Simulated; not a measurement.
# PbF2 monolayer (1T): following an unstable mode, part 2 of 3

Which phase does PbF2 monolayer (1T) fall into along its unstable mode, and how much energy does it gain?

DFT PBEsol, scalar-relativistic, plane waves, PAW.

So far, highest frequency on the path or at a solved wavevector (cm⁻¹): step 2 (response at finite wavevector) 340. Also lowest frequency on the path (cm⁻¹): step 2 -68.7.

### Step 6. Relaxing from the distorted cell

Starting from the lowest point found, all atoms and the cell are let go, so that strain and other modes of the same symmetry can join in.

The program solves this slab on a cell height of its own, 28.7 Å, in place of the one typed.

input.yaml reads:

```yaml
crystal:
  lattice:
    - [3.9217949026, 0.0, 0.0]
    - [1.9608974513, 10.1891220423, 0.0]
    - [0.0, 0.0, 27.6]
  atoms:
    - { symbol: Pb, position: [0.0014489391, -0.0028978782, 0.3734018595] }
    - { symbol: Pb, position: [0.3318843539, 0.3362312922, 0.3512355133] }
    - { symbol: Pb, position: [0.6666666544, 0.6666666912, 0.3623187469] }
    - { symbol: F, position: [0.8742588638, 0.2514822725, 0.3938784473] }
    - { symbol: F, position: [0.2293578191, 0.5412843617, 0.3938870241] }
    - { symbol: F, position: [0.5630502426, 0.8738995148, 0.4065064864] }
    - { symbol: F, position: [0.4590744596, 0.0818510808, 0.3307588828] }
    - { symbol: F, position: [0.7702832747, 0.4594334506, 0.3181311949] }
    - { symbol: F, position: [0.1039753272, 0.7920493456, 0.3307505504] }
  periodic: [true, true, false]
kpoints:
  mp_grid: { grid: [6, 6, 1] }
hamiltonian:
  xc: pbesol
scf:
  occupations: { method: fixed }
output:
  forces: true
  stress: true
  eigenvalues: true
  write_density: true
  write_potential: true
  elf: true
  volumetric_format: npy
relax:
  adjacent_minimum: "off"
  f_tol: 0.002
  max_steps: 120
  cell: { stress_2d_tol: 0.005 }
```

On the command line:

```sh
dft run input.yaml --threads 8 --pin off --max-ram 14336MiB --backend cpu --events-out ev --progress --plain --runs-dir out
```

Numbers of over 12 decimals in the logs are rounded to 6 here.

The program printed:

```text
[...]
Crystal: 9 atoms, lattice volume = 1145.975 Å³
Basis set: ecut = 420 eV, 22511 PW (Γ), exchange–correlation on 54×144×384 points (8 copies of the dense FFT grid, shifted against one another)
Bands: 51, of which v1, the nominal top of the filled ones, is band 42 counted from 1 (41 counted from 0)
Symmetry: 4 space group operations
[...]
k-points: 13 of 36
[...]
SCF iter   1: F=—  HF=-40070.300267 eV  |F-HF|=—  |Δ(HF+E_count)|=         —  Δρ=4.22e-3  dr2=1.31e-1  ethr=1.77e-3  ⟨swp⟩=6.1  Hψ=2742  notcnv=0  defer=84
[...]
SCF iter   8: F=-40070.272185 eV  HF=-40070.272185 eV  |F-HF|=3.03e-7  |Δ(HF+E_count)|=   3.25e-7  Δρ=2.08e-6  dr2=2.97e-8  ethr=1.19e-10  ⟨swp⟩=37.8  Hψ=8837  notcnv=0
SCF 1 converged in 8 iterations: F = -40070.272185 eV  dr2 = 2.97e-8
[...]
relax step   1: F+E_penalty+E_count = -40070.27218500 eV  Δ(F+E_penalty+E_count) = +0.000e0 eV  max|allowed force component| = 1.765e-1 eV/Å  Δτ_max = 0.0000 Å  P = -0.626 N/m  Ω = 1145.975 Å³  fix = [c, alpha, beta]  reactions: c +0.000 N/m; alpha +0.000 N/m/rad  (8 SCF iters, dr2 threshold 1.00e-7 eV, accepted)
Crystal: 9 atoms, lattice volume = 1136.553 Å³
Basis set: ecut = 420 eV, 22309 PW (Γ), exchange–correlation on 54×144×384 points (8 copies of the dense FFT grid, shifted against one another)
[...]
iter 1 solved again at ethr=1.83e-4 eV; its pass at ethr=3.10e-3 eV (dr2=1.54e-1 eV) is discarded
[...]
SCF iter   7: F=-40070.312990 eV  HF=-40070.312990 eV  |F-HF|=2.16e-7  |Δ(HF+E_count)|=   2.80e-7  Δρ=7.07e-6  dr2=2.38e-7  ethr=1.07e-9  ⟨swp⟩=38.0  Hψ=9140  notcnv=0
SCF 2 converged in 7 iterations: F = -40070.312990 eV  dr2 = 2.38e-7
[...]
relax step   2: F+E_penalty+E_count = -40070.31299050 eV  Δ(F+E_penalty+E_count) = -4.081e-2 eV  max|allowed force component| = 1.818e-1 eV/Å  Δτ_max = 0.1720 Å  P = +0.261 N/m  Ω = 1136.553 Å³  energy of the carried Pulay correction = +4.008e-3 eV  fix = [c, alpha, beta]  reactions: c +0.000 N/m; alpha +0.000 N/m/rad  (7 SCF iters, dr2 threshold 9.00e-7 eV, accepted)
Crystal: 9 atoms, lattice volume = 1126.765 Å³
Basis set: ecut = 420 eV, 22125 PW (Γ), exchange–correlation on 54×144×384 points (8 copies of the dense FFT grid, shifted against one another)
[...]
SCF iter   7: F=-40070.360538 eV  HF=-40070.360538 eV  |F-HF|=2.29e-7  |Δ(HF+E_count)|=   1.11e-6  Δρ=7.94e-6  dr2=3.10e-7  ethr=1.07e-9  ⟨swp⟩=40.6  Hψ=9384  notcnv=0
[...]
SCF 3 converged in 7 iterations: F = -40070.360538 eV  dr2 = 3.10e-7
relax step   3: F+E_penalty+E_count = -40070.36053795 eV  Δ(F+E_penalty+E_count) = -4.755e-2 eV  max|allowed force component| = 8.351e-2 eV/Å  Δτ_max = 0.1271 Å  P = -0.090 N/m  Ω = 1126.765 Å³  energy of the carried Pulay correction = +8.207e-3 eV  fix = [c, alpha, beta]  reactions: c +0.000 N/m; alpha -0.000 N/m/rad  (7 SCF iters, dr2 threshold 9.00e-7 eV, accepted)
[... from here on, the SCF cycles and remarks between the steps are left out ...]
relax step   4: F+E_penalty+E_count = -40070.40257934 eV  Δ(F+E_penalty+E_count) = -4.204e-2 eV  max|allowed force component| = 2.066e-1 eV/Å  Δτ_max = 0.1954 Å  P = -0.589 N/m  Ω = 1107.008 Å³  energy of the carried Pulay correction = +1.679e-2 eV  fix = [c, alpha, beta]  reactions: c -0.000 N/m; alpha -0.000 N/m/rad  (9 SCF iters, dr2 threshold 4.36e-7 eV, accepted)
relax step   5: F+E_penalty+E_count = -40070.45720293 eV  Δ(F+E_penalty+E_count) = -5.462e-2 eV  max|allowed force component| = 2.147e-1 eV/Å  Δτ_max = 0.1690 Å  P = -0.010 N/m  Ω = 1068.156 Å³  energy of the carried Pulay correction = +3.413e-2 eV  fix = [c, alpha, beta]  reactions: c +0.000 N/m; alpha -0.000 N/m/rad  (8 SCF iters, dr2 threshold 9.00e-7 eV, accepted)
relax step   6: F+E_penalty+E_count = -40070.46997670 eV  Δ(F+E_penalty+E_count) = -1.277e-2 eV  max|allowed force component| = 1.927e-1 eV/Å  Δτ_max = 0.1315 Å  P = +0.003 N/m  Ω = 1058.430 Å³  energy of the carried Pulay correction = +3.856e-2 eV  fix = [c, alpha, beta]  reactions: c +0.000 N/m; alpha -0.000 N/m/rad  (7 SCF iters, dr2 threshold 9.00e-7 eV, accepted)
relax step   7: F+E_penalty+E_count = -40070.47433441 eV  Δ(F+E_penalty+E_count) = -4.358e-3 eV  max|allowed force component| = 1.783e-1 eV/Å  Δτ_max = 0.0552 Å  P = -0.274 N/m  Ω = 1053.483 Å³  energy of the carried Pulay correction = +4.083e-2 eV  fix = [c, alpha, beta]  reactions: c -0.000 N/m; alpha +0.000 N/m/rad  (7 SCF iters, dr2 threshold 9.00e-7 eV, accepted)
relax step   8: F+E_penalty+E_count = -40070.48467418 eV  Δ(F+E_penalty+E_count) = -1.034e-2 eV  max|allowed force component| = 3.339e-2 eV/Å  Δτ_max = 0.0357 Å  P = +0.027 N/m  Ω = 1051.842 Å³  energy of the carried Pulay correction = +4.159e-2 eV  fix = [c, alpha, beta]  reactions: c +0.000 N/m; alpha -0.000 N/m/rad  (8 SCF iters, dr2 threshold 9.00e-7 eV, accepted)
relax step   9: F+E_penalty+E_count = -40070.48369850 eV  Δ(F+E_penalty+E_count) = +9.757e-4 eV  max|allowed force component| = 2.349e-2 eV/Å  Δτ_max = 0.0062 Å  P = -0.039 N/m  Ω = 1053.955 Å³  energy of the carried Pulay correction = +4.061e-2 eV  fix = [c, alpha, beta]  (7 SCF iters, dr2 threshold 6.97e-8 eV, rejected (line search))
relax step  10: F+E_penalty+E_count = -40070.48468719 eV  Δ(F+E_penalty+E_count) = -1.302e-5 eV  max|allowed force component| = 2.584e-3 eV/Å  Δτ_max = 0.0034 Å  P = +0.002 N/m  Ω = 1052.130 Å³  energy of the carried Pulay correction = +4.145e-2 eV  fix = [c, alpha, beta]  reactions: c -0.000 N/m; alpha +0.000 N/m/rad  (11 SCF iters, accepted)
relax step  11: F+E_penalty+E_count = -40070.48452195 eV  Δ(F+E_penalty+E_count) = +1.652e-4 eV  max|allowed force component| = 1.130e-3 eV/Å  Δτ_max = 0.0038 Å  P = +0.003 N/m  Ω = 1052.546 Å³  energy of the carried Pulay correction = +4.126e-2 eV  fix = [c, alpha, beta]  reactions: c +0.000 N/m; alpha +0.000 N/m/rad  (7 SCF iters, dr2 threshold 4.17e-10 eV, accepted)
relax step  12: F+E_penalty+E_count = -40070.48429724 eV  Δ(F+E_penalty+E_count) = +2.247e-4 eV  max|allowed force component| = 1.172e-3 eV/Å  Δτ_max = 0.0022 Å  P = -0.001 N/m  Ω = 1053.046 Å³  energy of the carried Pulay correction = +4.103e-2 eV  fix = [c, alpha, beta]  reactions: c -0.000 N/m; alpha +0.000 N/m/rad  (9 SCF iters, dr2 threshold 4.13e-11 eV, accepted)
[...]
relax step  19: F+E_penalty+E_count = -40070.47454712 eV  Δ(F+E_penalty+E_count) = -1.558e-5 eV  max|allowed force component| = 2.630e-4 eV/Å  Δτ_max = 0.0004 Å  P = +0.000 N/m  Ω = 1038.889 Å³  energy of the carried Pulay correction = +6.473e-3 eV  fix = [c, alpha, beta]  reactions: c +0.000 N/m; alpha +0.000 N/m/rad  (12 SCF iters, accepted)
relax step  20: F+E_penalty+E_count = -40070.46893402 eV  Δ(F+E_penalty+E_count) = +5.613e-3 eV  max|allowed force component| = 3.555e-4 eV/Å  Δτ_max = 0.0000 Å  P = -0.027 N/m  Ω = 1038.889 Å³  fix = [c, alpha, beta]  reactions: c -0.000 N/m; alpha +0.000 N/m/rad  stress off target by 4.87e-2 N/m on what of the cell is left free  SCF on the basis re-selected at this cell (its energy is not comparable with the rows above)  (9 SCF iters)
relax step  21: F+E_penalty+E_count = -40070.47013300 eV  Δ(F+E_penalty+E_count) = -1.199e-3 eV  max|allowed force component| = 3.078e-3 eV/Å  Δτ_max = 0.0072 Å  P = -0.008 N/m  Ω = 1036.719 Å³  energy of the carried Pulay correction = +1.020e-3 eV  fix = [c, alpha, beta]  reactions: c +0.000 N/m; alpha +0.000 N/m/rad  (7 SCF iters, dr2 threshold 3.83e-9 eV, accepted)
relax step  22: F+E_penalty+E_count = -40070.47102736 eV  Δ(F+E_penalty+E_count) = -8.944e-4 eV  max|allowed force component| = 6.979e-3 eV/Å  Δτ_max = 0.0073 Å  P = +0.008 N/m  Ω = 1034.879 Å³  energy of the carried Pulay correction = +1.873e-3 eV  fix = [c, alpha, beta]  reactions: c +0.000 N/m; alpha -0.000 N/m/rad  (8 SCF iters, dr2 threshold 5.92e-10 eV, accepted)
relax step  23: F+E_penalty+E_count = -40070.47104486 eV  Δ(F+E_penalty+E_count) = -1.750e-5 eV  max|allowed force component| = 2.009e-3 eV/Å  Δτ_max = 0.0024 Å  P = +0.001 N/m  Ω = 1034.887 Å³  energy of the carried Pulay correction = +1.870e-3 eV  fix = [c, alpha, beta]  reactions: c +0.000 N/m; alpha +0.000 N/m/rad  (7 SCF iters, dr2 threshold 3.04e-9 eV, accepted)
relax step  24: F+E_penalty+E_count = -40070.47098722 eV  Δ(F+E_penalty+E_count) = +5.764e-5 eV  max|allowed force component| = 2.717e-4 eV/Å  Δτ_max = 0.0007 Å  P = +0.000 N/m  Ω = 1035.019 Å³  energy of the carried Pulay correction = +1.810e-3 eV  fix = [c, alpha, beta]  reactions: c +0.000 N/m; alpha +0.000 N/m/rad  (8 SCF iters, dr2 threshold 2.52e-10 eV, accepted)
relax step  25: F+E_penalty+E_count = -40070.46939085 eV  Δ(F+E_penalty+E_count) = +1.596e-3 eV  max|allowed force component| = 2.375e-4 eV/Å  Δτ_max = 0.0000 Å  P = -0.005 N/m  Ω = 1035.019 Å³  fix = [c, alpha, beta]  reactions: c +0.000 N/m; alpha +0.000 N/m/rad  stress off target by 1.33e-2 N/m on what of the cell is left free  SCF on the basis re-selected at this cell (its energy is not comparable with the rows above)  (8 SCF iters)
relax step  26: F+E_penalty+E_count = -40070.46965789 eV  Δ(F+E_penalty+E_count) = -2.670e-4 eV  max|allowed force component| = 3.580e-4 eV/Å  Δτ_max = 0.0019 Å  P = -0.001 N/m  Ω = 1034.496 Å³  energy of the carried Pulay correction = +2.488e-4 eV  fix = [c, alpha, beta]  reactions: c +0.000 N/m; alpha +0.000 N/m/rad  (8 SCF iters, dr2 threshold 2.88e-10 eV, accepted)
relax step  27: F+E_penalty+E_count = -40070.46940824 eV  Δ(F+E_penalty+E_count) = +2.496e-4 eV  max|allowed force component| = 3.694e-4 eV/Å  Δτ_max = 0.0000 Å  P = -0.001 N/m  Ω = 1034.496 Å³  fix = [c, alpha, beta]  reactions: c +0.000 N/m; alpha +0.000 N/m/rad  stress off target by 5.12e-3 N/m on what of the cell is left free  SCF on the basis re-selected at this cell (its energy is not comparable with the rows above)  (8 SCF iters)
relax step  28: F+E_penalty+E_count = -40070.46966764 eV  Δ(F+E_penalty+E_count) = -2.594e-4 eV  max|allowed force component| = 3.401e-3 eV/Å  Δτ_max = 0.0030 Å  P = -0.008 N/m  Ω = 1033.958 Å³  energy of the carried Pulay correction = +2.552e-4 eV  fix = [c, alpha, beta]  reactions: c -0.000 N/m; alpha -0.000 N/m/rad  (9 SCF iters, dr2 threshold 4.24e-11 eV, accepted)
relax step  29: F+E_penalty+E_count = -40070.46967727 eV  Δ(F+E_penalty+E_count) = -9.635e-6 eV  max|allowed force component| = 3.212e-4 eV/Å  Δτ_max = 0.0009 Å  P = -0.001 N/m  Ω = 1033.945 Å³  energy of the carried Pulay correction = +2.617e-4 eV  fix = [c, alpha, beta]  reactions: c -0.000 N/m; alpha -0.000 N/m/rad  (8 SCF iters, dr2 threshold 7.23e-10 eV, accepted)
[...]
SCF iter   8: F=-40070.469460 eV  HF=-40070.469460 eV  |F-HF|=5.46e-10  |Δ(HF+E_count)|=   5.29e-9  Δρ=7.07e-9  dr2=2.79e-13  ethr=1.00e-12  ⟨swp⟩=27.5  Hψ=5065  notcnv=0
SCF 30 converged in 8 iterations: F = -40070.469460 eV  dr2 = 2.79e-13
relax step  30: F+E_penalty+E_count = -40070.46946048 eV  Δ(F+E_penalty+E_count) = +2.168e-4 eV  max|allowed force component| = 3.148e-4 eV/Å  Δτ_max = 0.0000 Å  P = -0.001 N/m  Ω = 1033.945 Å³  fix = [c, alpha, beta]  reactions: c -0.000 N/m; alpha -0.000 N/m/rad  stress off target by 2.46e-3 N/m on what of the cell is left free  SCF on the basis re-selected at this cell (its energy is not comparable with the rows above)  (8 SCF iters)
[...]
SCF converged after 8 iterations
Free energy (F): -40070.469460 eV
[...]
Internal energy: -40070.469460 eV  (E = F + TS)
E sigma→0 (E₀):  -40070.469460 eV
Fermi energy:    -6.676760 eV
[...]
--- Forces (eV/Å), atoms counted from 1 ---
  atom   1  Pb     0.00000000    -0.00031485    -0.00001204
  atom   2  Pb    -0.00000000     0.00031485     0.00001204
  atom   3  Pb     0.00000000     0.00000000     0.00000000
  atom   4  F      0.00000000    -0.00012823    -0.00003389
  atom   5  F     -0.00000000     0.00002871    -0.00015900
  atom   6  F     -0.00000000     0.00015151     0.00012838
  atom   7  F     -0.00000000     0.00012823     0.00003389
  atom   8  F      0.00000000    -0.00015151    -0.00012838
  atom   9  F      0.00000000    -0.00002871     0.00015900
  max |Σ_I F_I| component: 3.39e-21 eV/Å
--- 2D stress c σ (N/m, compression-positive) ---
       -0.000071       0.000000       0.000000
        0.000000      -0.002464       0.000000
        0.000000       0.000000      -0.000000
  P = ½ c Tr σ = -0.0013 N/m
--- Band table (eV; the first three rows and the last of 13) ---
  k-point 0: bands = [... 38 lower, -8.2034, -7.9556, -7.1866, -6.8331, -2.7123, -1.9746 (-1.9746°), -1.6085 (-1.6085°), -1.3599 (-1.3599°), ... 5 higher]
  k-point 1: bands = [... 38 lower, -8.2008, -7.9340, -7.2829, -6.7863, -2.7302, -2.0003, -1.5786 (-1.5786°), -1.3626 (-1.3625°), ... 5 higher]
  k-point 2: bands = [... 38 lower, -8.1968, -7.8533, -7.4804, -6.7239, -2.7660, -2.0295, -1.5713 (-1.5712°), -1.3329 (-1.3329°), ... 5 higher]
  k-point 12: bands = [... 38 lower, -8.1808, -6.9314, -6.9197, -6.7236, -1.8651, -1.8028, -1.3229, -0.9951, ... 5 higher]
  ° read free of the cell's end (the report's vacuum.weakly_bound_levels)
[...]
--- Relaxed structure (25 steps of the walk, 23 accepted, 5 SCFs on fresh bases) ---
  F+E_penalty+E_count = -40070.46946048 eV   max|allowed force component| = 3.148e-4 eV/Å   (the final SCF, on the basis selected at the relaxed cell)
  cell:  # Å, volume = 1033.9446 Å³
    - [3.921466, 0.0, 0]
    - [1.960733, 9.193802, 0]
    - [0, 0, 28.6783160908]
  atoms:
    - { symbol: Pb, position: [-0.00498465, 0.00996931, 0.385394] }
    - { symbol: Pb, position: [0.338318, 0.323364, 0.311997] }
    - { symbol: Pb, position: [0.666667, 0.666667, 0.348695] }
    - { symbol: F, position: [0.866208, 0.267584, 0.357209] }
    - { symbol: F, position: [0.244911, 0.510179, 0.365429] }
    - { symbol: F, position: [0.573617, 0.852767, 0.408523] }
    - { symbol: F, position: [0.467125, 0.065750, 0.340182] }
    - { symbol: F, position: [0.759717, 0.480566, 0.288868] }
    - { symbol: F, position: [0.088423, 0.823155, 0.331961] }
```

It took 3.5 min on 8 threads of Intel Xeon Platinum 8488C (Sapphire Rapids), shared host; peak memory 3 GiB.

The steps of the relaxation (22 of 30):

| step | energy less that of the first step (eV) | largest force component (eV/Å) | volume (Å³) |
| --- | --- | --- | --- |
| 1 | 0.0000 | 0.1765 | 1145.98 |
| 2 | -0.0408 | 0.1818 | 1136.55 |
| 4 | -0.1304 | 0.2066 | 1107.01 |
| 5 | -0.1850 | 0.2147 | 1068.16 |
| 7 | -0.2021 | 0.1783 | 1053.48 |
| 8 | -0.2125 | 0.0334 | 1051.84 |
| 9 | -0.2115 | 0.0235 | 1053.95 |
| 11 | -0.2123 | 0.0011 | 1052.55 |
| 12 | -0.2121 | 0.0012 | 1053.05 |
| 13* | -0.1931 | 0.0011 | 1053.05 |
| 15 | -0.2022 | 0.0077 | 1038.87 |
| 16 | -0.2023 | 0.0097 | 1038.94 |
| 18 | -0.2024 | 0.0091 | 1038.75 |
| 19 | -0.2024 | 0.0003 | 1038.89 |
| 20* | -0.1967 | 0.0004 | 1038.89 |
| 22 | -0.1988 | 0.0070 | 1034.88 |
| 23 | -0.1989 | 0.0020 | 1034.89 |
| 24 | -0.1988 | 0.0003 | 1035.02 |
| 26 | -0.1975 | 0.0004 | 1034.50 |
| 27* | -0.1972 | 0.0004 | 1034.50 |
| 29 | -0.1975 | 0.0003 | 1033.94 |
| 30* | -0.1973 | 0.0003 | 1033.94 |

Relaxation steps marked * repeat the geometry before them on a plane-wave basis chosen anew for their cell, so energy and pressure can jump there. Other such steps can lie between the rows shown. Relaxation steps 9, 18 were tried and not accepted.

The run keeps the 4 symmetry operations that it works with, so distortions that break them were not tested.

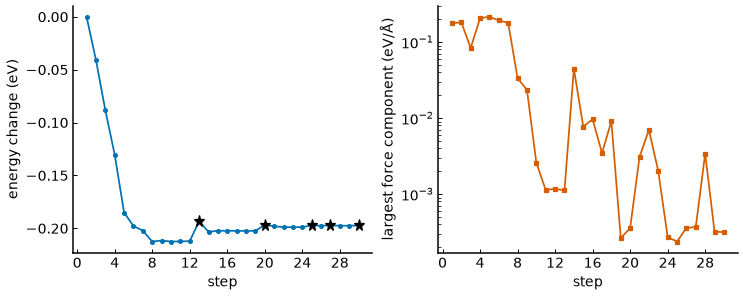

Energy and largest force along the relaxation. Stars mark steps on a basis chosen anew.

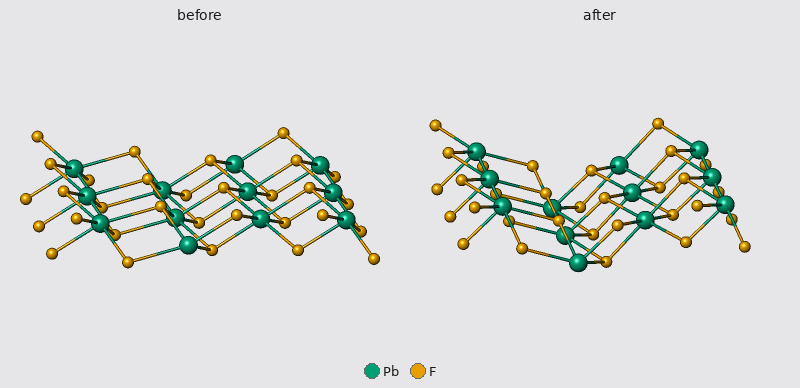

The structure before and after the relaxation, drawn at the same scale.

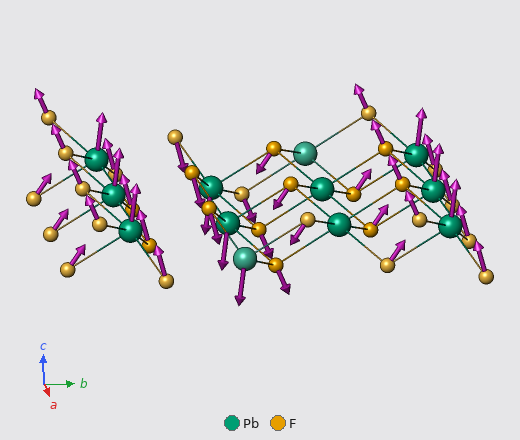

Displacements in the relaxation, exaggerated, measured against the changing cell; the longest in the cell stands for 0.76 Å. 2×1×1 cells are drawn. Some periodic images of atoms are drawn too.

| cell as run | before | after | change |
| --- | --- | --- | --- |
| a (Å) | 3.922 | 3.921 | -0.0 % |
| b (Å) | 10.376 | 9.401 | -9.4 % |
| γ (°) | 79.11 | 77.96 | -1.4 % |

The atoms that moved most (Å, along periodic axes as changes of fractional coordinates times the final cell, across vacuum about the mean position):

| atom | dx | dy | dz | length |
| --- | --- | --- | --- | --- |
| Pb1 | 0.000 | 0.118 | 0.747 | 0.756 |
| Pb2 | 0.000 | -0.118 | -0.747 | 0.756 |
| F7 | 0.000 | -0.148 | 0.627 | 0.644 |
| F4 | 0.000 | 0.148 | -0.627 | 0.644 |
| F8 | 0.000 | 0.194 | -0.496 | 0.533 |
| F6 | 0.000 | -0.194 | 0.496 | 0.533 |
| F5 | 0.000 | -0.286 | -0.391 | 0.485 |
| F9 | 0.000 | 0.286 | 0.391 | 0.485 |

Numbers from this step:

```
gap on the k-mesh : 3.893 eV
area per atom     : 4.006 Å²
```

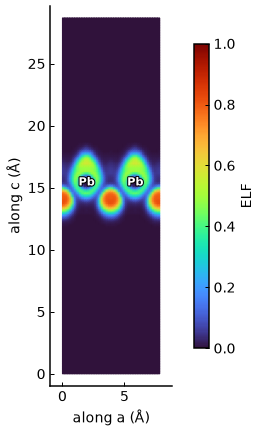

ELF in the ac plane at fractional y = 0.010, with atoms of Pb within 0.2 Å of it. It is the smooth field of the valence electrons, not physical close to the nuclei. The map starts off the cell's origin, so that atoms lie inside it.

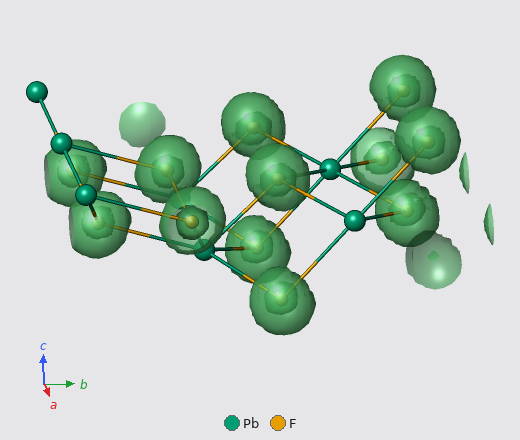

Surface of ELF = 0.75. 2×1×1 cells are drawn.

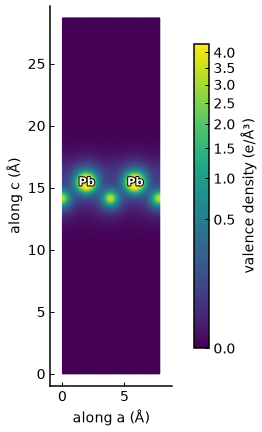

Valence density in the ac plane at fractional y = 0.010, with atoms of Pb within 0.2 Å of it. It is the smooth field of the valence electrons, not physical close to the nuclei. The map starts off the cell's origin, so that atoms lie inside it. The colour scale is stretched toward low values.

(Part 2 of 3 ends here.)

[Logs are printed without paths, hosts, clocks, repeated set-up lines and the standing remarks that a program may print on its own settings, such as how far it seeks lower states.]

[Hosts, paths, dates, database ids (printed as entryN), source tags and the programs' standing remarks are cut or masked in the printed files.]
